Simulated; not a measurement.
# The I–V curve of a HfB2/Li2O/ZrB2 junction, part 4 of 4

Aim: the current through HfB2/Li2O/ZrB2 at finite bias, with the potential solved under that bias. The lower electrode is HfB2 AlB2(0001), the upper one ZrB2 AlB2(0001); the barrier is Li2O fluorite(111) (whole trilayers). In the first transport cell, after relaxation, the nearest pair of electrode and barrier is Hf–Li at 3.40 Å, at a slant, at the lower face and B–Li at 2.59 Å, along the normal, at the upper one. All share a net of side 3.274 Å, which strains the lower electrode by +3.9 %, the upper one by +3.0 % and the barrier by +0.0 %, against typed lattice constants near PBE's. The first steps treat the bulk electrodes alone.

PBE DFT, plane waves, PAW files (the session's first sound run).

So far. Step 4 (Relaxation): The largest force component on a free atom ends at 0.016 eV/Å. At one or more of this run's solves the program warned of density in the dipole ramp over its bound, where dipole, forces and levels can be off. Step 5 (The voltage sweep): All 5 points reached self-consistency. On every other mesh point the currents change by up to 52 %. The leads' potential repeats within 90 meV, on the large side, so longer leads could move the currents.

### 6. Transmission over a wide range of energy

This step: PBE DFT, plane waves, PAW files; ballistic transmission by layer matching between semi-infinite leads.

The relaxed core is set between ideal electrode layers (this cell holds 9 atomic planes between the electrodes; where that differs from the relaxed slab, whole periods were copied in or cut out without a new relaxation), which the solver continues as semi-infinite leads. A wide energy window on a coarse mesh (12×12) shows where the Fermi level lies against the barrier's bands; the projected density of states shows how far the metals' states reach in.

File input.yaml:

```yaml
crystal:
  lattice:
    - [3.274, 0.0, 0.0]
    - [-1.637, 2.835367172, 0.0]
    - [0.0, 0.0, 74.2910481653]
  atoms:
    - { symbol: Hf, position: [0.0, 0.0, 0.0942240037] }
    - { symbol: B, position: [0.33333333, 0.66666667, 0.1171886372] }
    - { symbol: B, position: [0.66666667, 0.33333333, 0.1171886372] }
    - { symbol: Hf, position: [0.0, 0.0, 0.1401532707] }
    - { symbol: B, position: [0.33333333, 0.66666667, 0.1631179042] }
    - { symbol: B, position: [0.66666667, 0.33333333, 0.1631179042] }
    - { symbol: Hf, position: [0.0, 0.0, 0.1860825377] }
    - { symbol: B, position: [0.33333333, 0.66666667, 0.2090471712] }
    - { symbol: B, position: [0.66666667, 0.33333333, 0.2090471712] }
    - { symbol: Hf, position: [0.0, 0.0, 0.2320118047] }
    - { symbol: B, position: [0.33333333, 0.66666667, 0.2549764382] }
    - { symbol: B, position: [0.66666667, 0.33333333, 0.2549764382] }
    - { symbol: Hf, position: [0.0, 0.0, 0.2779410716] }
    - { symbol: B, position: [0.33333333, 0.66666667, 0.3009057051] }
    - { symbol: B, position: [0.66666667, 0.33333333, 0.3009057051] }
    - { symbol: Hf, position: [0.0, 0.0, 0.3238703386] }
    - { symbol: B, position: [0.33333333, 0.66666667, 0.3468349721] }
    - { symbol: B, position: [0.66666667, 0.33333333, 0.3468349721] }
    - { symbol: Hf, position: [0.0, 0.0, 0.3697996056] }
    - { symbol: B, position: [0.33333333, 0.66666667, 0.3927642391] }
    - { symbol: B, position: [0.66666667, 0.33333333, 0.3927642391] }
    - { symbol: Hf, position: [0.0, 0.0, 0.4151464679] }
    - { symbol: Li, position: [0.33333333, 0.66666667, 0.4531499481] }
    - { symbol: O, position: [0.66666667, 0.33333333, 0.4615197096] }
    - { symbol: Li, position: [0.0, 0.0, 0.4710896382] }
    - { symbol: Li, position: [0.66666667, 0.33333333, 0.4896763764] }
    - { symbol: O, position: [0.0, 0.0, 0.4974489738] }
    - { symbol: Li, position: [0.33333333, 0.66666667, 0.5074291387] }
    - { symbol: Li, position: [0.0, 0.0, 0.525937159] }
    - { symbol: O, position: [0.33333333, 0.66666667, 0.533552601] }
    - { symbol: Li, position: [0.66666667, 0.33333333, 0.5447083136] }
    - { symbol: B, position: [0.66666667, 0.33333333, 0.5795419992] }
    - { symbol: B, position: [0.0, 0.0, 0.5792253474] }
    - { symbol: Zr, position: [0.33333333, 0.66666667, 0.6011811103] }
    - { symbol: B, position: [0.66666667, 0.33333333, 0.6246114862] }
    - { symbol: B, position: [0.0, 0.0, 0.6246114862] }
    - { symbol: Zr, position: [0.33333333, 0.66666667, 0.648041862] }
    - { symbol: B, position: [0.66666667, 0.33333333, 0.6714722378] }
    - { symbol: B, position: [0.0, 0.0, 0.6714722378] }
    - { symbol: Zr, position: [0.33333333, 0.66666667, 0.6949026137] }
    - { symbol: B, position: [0.66666667, 0.33333333, 0.7183329895] }
    - { symbol: B, position: [0.0, 0.0, 0.7183329895] }
    - { symbol: Zr, position: [0.33333333, 0.66666667, 0.7417633654] }
    - { symbol: B, position: [0.66666667, 0.33333333, 0.7651937412] }
    - { symbol: B, position: [0.0, 0.0, 0.7651937412] }
    - { symbol: Zr, position: [0.33333333, 0.66666667, 0.788624117] }
    - { symbol: B, position: [0.66666667, 0.33333333, 0.8120544929] }
    - { symbol: B, position: [0.0, 0.0, 0.8120544929] }
    - { symbol: Zr, position: [0.33333333, 0.66666667, 0.8354848687] }
    - { symbol: B, position: [0.66666667, 0.33333333, 0.8589152446] }
    - { symbol: B, position: [0.0, 0.0, 0.8589152446] }
    - { symbol: Zr, position: [0.33333333, 0.66666667, 0.8823456204] }
    - { symbol: B, position: [0.66666667, 0.33333333, 0.9057759963] }
    - { symbol: B, position: [0.0, 0.0, 0.9057759963] }
kpoints:
  mp_grid: { grid: [12, 12, 1] }
scf:
  occupations: { method: fermi_dirac, width: 0.1 }
  max_iter: 150
hamiltonian:
  xc: pbe
output:
  transmission:
    kmesh: [12, 12]
    e_range: [-2.5, 2.5]
    de: 0.1
    leads: [[9, 12], [42, 45]]
  dos: { projected: true, e_range: [-6, 5], de: 0.05 }
  write_potential: true
  write_density: true
  volumetric_format: npy
```

Launch:

```
dft run input.yaml --threads 4 --pin off --max-ram 16384MiB --backend cpu --events-out ev --progress --plain --runs-dir out
```

Numbers of over 12 decimals in the logs are rounded to 6 here.

The log of the run:

```text
[...]
Crystal: 54 atoms, lattice volume = 689.643 Å³
Basis set: ecut = 420 eV, 13725 PW (Γ)
Bands: 263, of which v1, the nominal top of the filled ones, is band 209 counted from 1 (208 counted from 0)
Symmetry: 6 space group operations
[...]
k-points: 19 of 144 (time reversal used)
[...]
SCF iter   1: F=—  HF=-162710.441229 eV  |F-HF|=—  |Δ(HF+E_count)|=         —  Δρ=9.51e-3  dr2=2.39e2  ethr=1.77e-3  ⟨swp⟩=7.8  Hψ=21185  notcnv=0  defer=227
[...]
SCF iter  16: F=-162709.381514 eV  HF=-162709.381514 eV  |F-HF|=1.69e-8  |Δ(HF+E_count)|=   1.11e-9  Δρ=6.56e-7  dr2=2.09e-8  ethr=2.39e-11  ⟨swp⟩=22.7  Hψ=19652  notcnv=0
SCF 1 converged in 16 iterations: F = -162709.381514 eV  dr2 = 2.09e-8
[...]
transmission: 118 of 1178 steps passed
transmission: 236 of 1178 steps passed
[...]
transmission: 1178 of 1178 steps passed
[...]
SCF converged after 16 iterations
Free energy (F): -162709.381514 eV
[...]
Internal energy: -162709.004022 eV  (E = F + TS)
E sigma→0 (E₀):  -162709.192768 eV
Entropy (-TS):   -0.377492 eV (-6.991 meV/atom)
Fermi energy:    11.239496 eV
[...]
--- Band table (eV; the first three rows and the last of 19) ---
  k-point 0: bands = [... 205 lower, 11.3353, 11.3486, 11.4350, 11.6026, 11.6026, 11.6323, 11.6896, 11.6896, ... 50 higher]
  k-point 1: bands = [... 205 lower, 11.4456, 11.5003, 11.5681, 11.7240, 11.7733, 11.8106, 11.9486, 11.9639, ... 50 higher]
  k-point 2: bands = [... 205 lower, 10.8255, 10.9401, 11.0460, 11.1203, 11.6519, 11.7767, 12.4576, 12.4973, ... 50 higher]
  k-point 18: bands = [... 205 lower, 11.2257, 11.2961, 11.4420, 11.4420, 11.4820, 11.5373, 11.5373, 11.5379, ... 50 higher]
--- Transmission ---
  basis      : 85 plane waves across, 62 finite elements along
  points     : 19, standing for a mesh of 12 x 12
  energies   : 51 from -2.500000 to 2.500000 eV about the Fermi level, 0.100000 eV apart; the leads are filled to 0.000000 eV, and channels, transmission and decay are at 0.000000 eV
  crystal 0  : B2Hf1, at the sites [9, 12], period 3.4121 Å, over 23.88 Å; its Hamiltonian steps by up to 61.3 meV: too much for a lead, lay more layers or, if its atoms are ordered, name the step of that order
    offset         : up to 0.0000 Å between an atom of the period and one for which it stands
    channels       : 2.708333e-1 a spin
    conductance    : none, the energies end too early or step too widely for 300 K: set another output.transmission.e_range or a lower de, or, where they end at an eighth of basis.ecutwfc, a higher one
    slowest decay  : 0.0057 /Å at (0.3333, 0.1667)
  crystal 1  : B2Zr1, at the sites [42, 45], period 3.4813 Å, over 24.37 Å; its Hamiltonian steps by up to 50.8 meV: too much for a lead, lay more layers or, if its atoms are ordered, name the step of that order
[...]
channels       : 3.541667e-1 a spin
[...]
slowest decay  : 0.1009 /Å at (0.2500, 0.1667)
  junction   : crystal 0 to crystal 1, 18.79 to 53.19 Å
    transmission   : 1.133171e-2 a spin
[...]
```

Wall time 7.4 min (4 threads of Arm Neoverse V1, shared host); peak memory 6 GiB.

Numbers from this step:

| Quantity | Value |
| --- | --- |
| level to which the leads are filled | 0 eV from the Fermi level |
| transmission at the Fermi level (a spin, zone mean) | 0.01133 |
| channels of the lower lead | 0.2708 |
| channels of the upper lead | 0.3542 |
| potential step in the lower lead | 61.3 meV |
| potential step in the upper lead | 50.8 meV |

One spin. Table of transmission, zone mean by energy, zero at the Fermi level:

```tsv
energy (eV)	transmission, zone mean
-2.50	0.00313
-2.20	0.00396
-2.00	0.0278
-1.90	0.0242
-1.60	0.0869
-1.40	0.0309
-1.30	0.0128
-1.00	0.0334
-0.80	0.0559
-0.70	0.0291
-0.50	0.0367
-0.40	0.00792
-0.10	0.0110
0.00	0.0113
0.10	0.0105
0.40	4.3e-4
0.70	7.1e-5
1.00	3.6e-5
1.30	0.00188
1.60	1.1e-5
1.90	2.3e-5
2.20	4.1e-5
2.50	2.0e-5
```

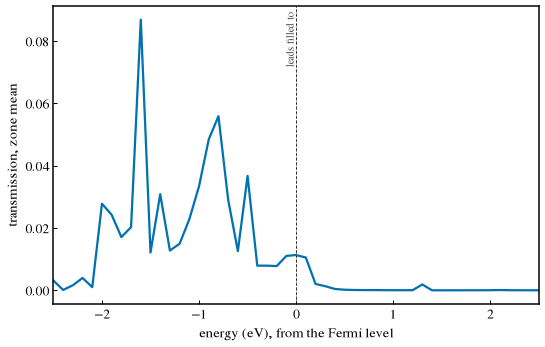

Transmission, zone mean against energy.

One spin. Open channels, zone mean against energy, zero at the Fermi level:

```tsv
energy (eV)	lower lead	upper lead
-2.500	0.667	0.653
-2.000	0.812	0.597
-1.500	0.771	0.771
-1.000	0.632	0.632
-0.500	0.257	0.215
0.000	0.271	0.354
0.500	0.771	0.688
1.000	0.951	1.08
1.500	1.41	1.53
2.000	1.81	1.73
2.500	1.83	2.06
```

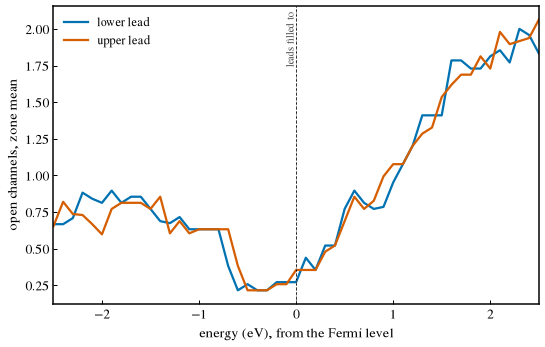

Open channels, zone mean, plotted against energy.

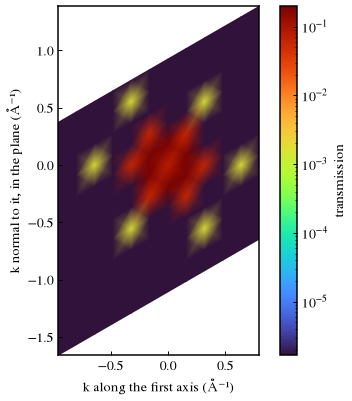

Transmission over k1 and k2. At 0.0000 eV from the Fermi level; zeros and values more than six decades under the largest are shown at that floor.

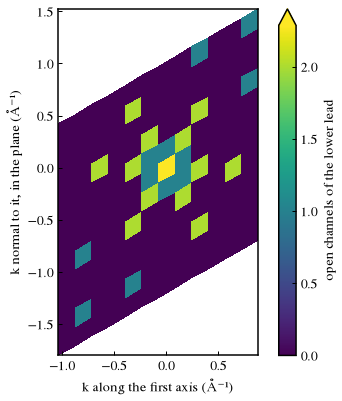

Open channels of the lower lead over k1 and k2. At 0.0000 eV from the Fermi level.

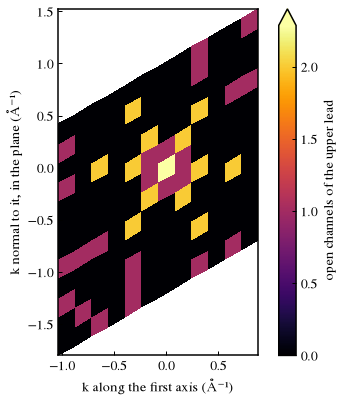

Open channels of the upper lead over k1 and k2. At 0.0000 eV from the Fermi level.

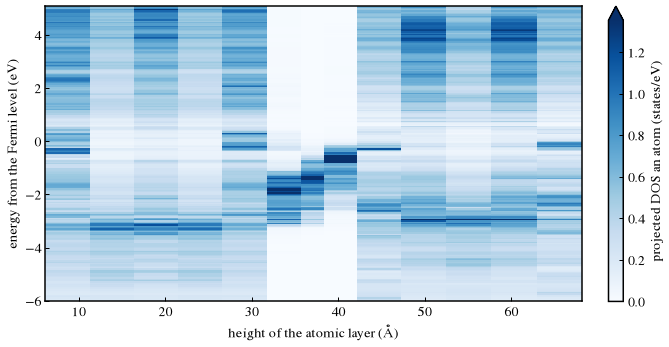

Projected DOS an atom over height of the atomic layer and energy from the Fermi level. Layers: Hf B2 Hf B2 Hf B2 Hf B2 Hf B2 Hf B2 Hf B2 Hf Li O Li Li O Li Li O Li B2 Zr B2 Zr B2 Zr B2 Zr B2 Zr B2 Zr B2 Zr B2; projections on atoms miss part of the total, and the computed bands can run out at the top of the range; a column is the mean of 3 neighbouring layers, the last of those left over.

At the Fermi level the transmission is 0.011, as a zone mean for one spin on this coarse mesh. At the Fermi level the layers of this cell's barrier hold from 4.7e-4 to 0.26 states an eV and atom. In the worse lead the potential repeats within 61 meV, which the program flags as too much for a lead, so G carries that doubt.

### 7. A repeat with changed settings

This step: PBE DFT, plane waves, PAW files; current against voltage, self-consistent between two reservoirs; changed: crystal.lattice = [[2.2918, 0.0, 0.0], [-1.1459, 1.98475702, 0.0], [0.0, 0.0, 52.00373372]].

The setting was drawn as a possible misstep, on purpose. Where the input is shown as a difference, that is against the step before, not the twin.

The cell differs from the one that the last finished run ended in (a 3.274 → 2.292 Å, b 3.274 → 2.292 Å, c 74.291 → 52.004 Å).

input.yaml: that of step 6 with these lines changed.

```diff
@@ -2,5 +2,5 @@
   lattice:
-    - [3.274, 0.0, 0.0]
-    - [-1.637, 2.835367172, 0.0]
-    - [0.0, 0.0, 74.2910481653]
+    - [2.2918, 0.0, 0.0]
+    - [-1.1459, 1.98475702, 0.0]
+    - [0.0, 0.0, 52.00373372]
   atoms:
@@ -68,8 +68,7 @@
 output:
-  transmission:
-    kmesh: [12, 12]
-    e_range: [-2.5, 2.5]
-    de: 0.1
+  current_voltage:
+    bias: [1.2, 1.5, -1.2, -1.5]
+    kmesh: [18, 18]
     leads: [[9, 12], [42, 45]]
-  dos: { projected: true, e_range: [-6, 5], de: 0.05 }
+    electrode_ends: [21, 32]
   write_potential: true
```

The log of the run:

```text
Error: inconsistent input (output.current_voltage, crystal): the cell leaves 9.800 Å of vacuum along the normal of its first two vectors, and 10 Å are needed to part the ends of the two leads (14 Å serve well). It is the widest gap over the second lead that is listed
```

The job ended after 0.07 s (4 threads; peak memory 0.089 GiB).

The input was rejected at the start.

The program's message: “Error: inconsistent input (output.current_voltage, crystal): the cell leaves 9.800 Å of vacuum along the normal of its first two vectors, and 10 Å are needed to part the ends of the two leads (14 Å se …”

The change that led to it: crystal.lattice.

### 8. Outcome

| Item | Value |
| --- | --- |
| conductance at zero bias | 6.2e12 S/m² |
| current density at -1.5 V | -2.6e12 A/m² |
| current density at -1.2 V | -2.6e12 A/m² |
| current density at +1.2 V | 1.2e12 A/m² |
| current density at +1.5 V | 1.1e12 A/m² |

In words: At 1.5 V the junction carries 1.1e12 A/m². Against the linear law (zero-bias conductance times bias) the currents are 0.28 (-1.5 V), 0.35 (-1.2 V), 0.16 (+1.2 V) and 0.12 (+1.5 V) times as large. At the Fermi level the layers of the barrier in the wide-window run (9 planes) hold from 4.7e-4 to 0.26 states an eV and atom. The forward current is 0.45 times the reverse one at ±1.2 V and 0.42 times the reverse one at ±1.5 V. Between +1.2 and +1.5 V the size of the current falls as the size of the bias grows: a negative differential resistance, if the mesh is fine enough to trust it. On every other mesh point the current differs by up to 52 %, and the leads' misfit reaches 90 meV; ratios near 1 within such errors aren't resolved. At -1.5 V, -1.2 V, +1.2 V and +1.5 V states bound at the junction, filled by the side they lie on, hold more charge than the bias moved, so the potential there rests on that rule. Between 98 and 98 % of the bias drops across the junction. No spin-orbit coupling, phonons, disorder or image charges enter; the interfaces are ordered, one cell wide and lattice-matched by strain. Semilocal gaps are too small, which can bring a band edge of the barrier nearer to the Fermi level than it is.

[Logs are printed without paths, hosts, clocks, repeated set-up lines and the standing remarks that a program may print on its own settings, such as how far it seeks lower states.]

[Hosts, paths, dates, database ids (printed as entryN), source tags and the programs' standing remarks are cut or masked in the printed files.]
